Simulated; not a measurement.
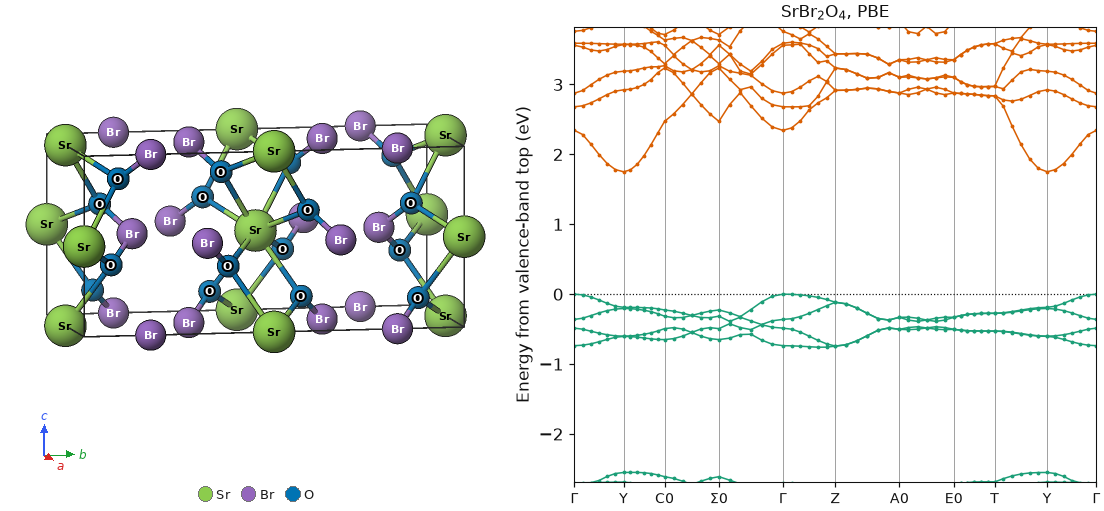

Band structure, beside the structure. Energies are counted from the top of the valence band. The path runs straight from each named point to the next. The path has few k points, so lines between them are rough.

System: SrBr$_{2}$O$_{4}$, space group Ccce, 14 atoms in the cell, a structure borrowed from another compound.

Level of theory: DFT with PBE, PAW plane waves, no spin polarisation, 5×5×4 k mesh, 420 eV cutoff, Gaussian smearing of 0.087 eV.

Question: Read off the fundamental gap and say whether it is direct.

Answer: The bands leave a gap. The gap along this path is 1.75 eV and indirect, from the valence-band top at Γ to the conduction-band bottom at Y; the smallest direct gap is 1.94 eV, at Y.

Question: What are the direct gaps at Γ, Σ0 and T?

Answer: The direct gaps are 2.34 eV at Γ, 2.70 eV at Σ0 and 3.11 eV at T.

Question: How many bands meet at the valence-band top?

Answer: The top valence level at Γ is a single band, not degenerate (spin aside).

The structure was built from a prototype or by substitution, so it need not be a known phase. The atoms aren't at rest in this cell (largest force 4.7 eV/Å), so the relaxed material can differ. The cell is at 9 GPa in this functional.

Time and hardware: the run behind this (14 atoms in its input) took 60 s of wall time on 2 threads (processor not recorded). The program was a development build.
